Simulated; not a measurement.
# Electron bands of 1T-ZnBr₂ bilayer in an electric field

1T-ZnBr₂ bilayer; a = 3.745 Å in the plane. A PBE calculation by the program (a plane-wave cutoff of 420 eV and 18 × 18 × 1 k-points). The field stands at right angles to the layer. Each panel has its zero at its own valence-band top.

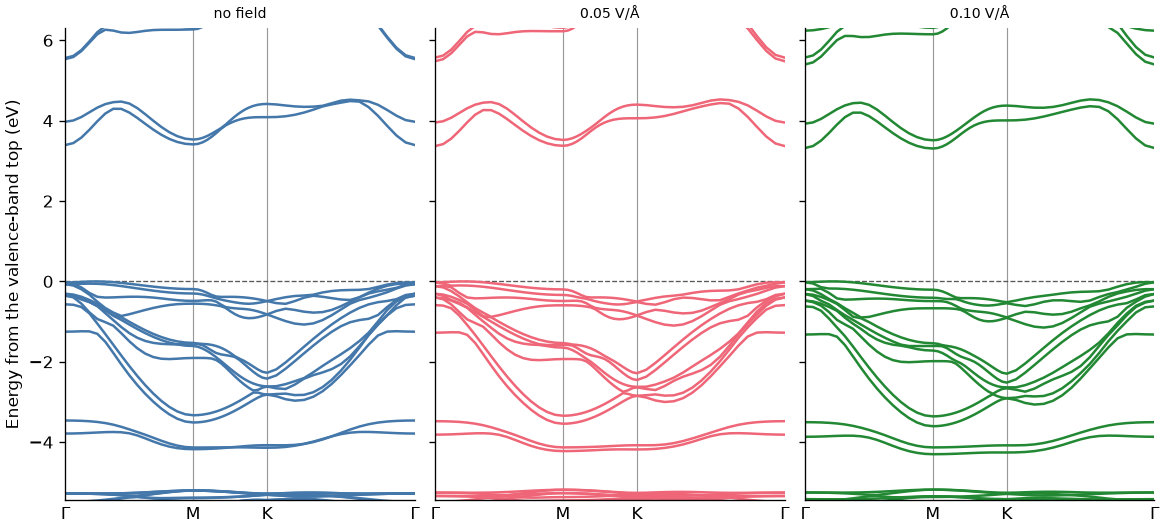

| field | gap on the path (eV) | smallest vertical gap (eV) | valence top | conduction bottom |
| --- | --- | --- | --- | --- |
| no field | 3.39 | 3.42 | between Γ and M (about 25 % of the way from Γ) | Γ |
| 0.05 V/Å | 3.37 | 3.39 | between Γ and M (about 25 % of the way from Γ) | Γ |
| 0.10 V/Å | 3.31 | 3.34 | between Γ and M (about 19 % of the way from Γ) | M |

The gap on this path is largest with no field, 3.39 eV, and smallest with 0.10 V/Å, 3.31 eV. PBE as a rule gives too small a gap, so the measured one is probably larger. The run leaves out spin–orbit coupling, which splits some of these bands by up to a few tenths of an eV.

Measured cost of the runs behind these results (PBE-D3(BJ), ZnBr2, 6 atoms, k-mesh 18×18×1, cutoff 420 eV), all on 4 threads of AMD EPYC 9R14 (Zen 4), shared host:

| run | runs | wall time |
| --- | --- | --- |
| SCF, bands and DOS | 1 | 19 s |
| SCF and bands | 2 | 12 s each |
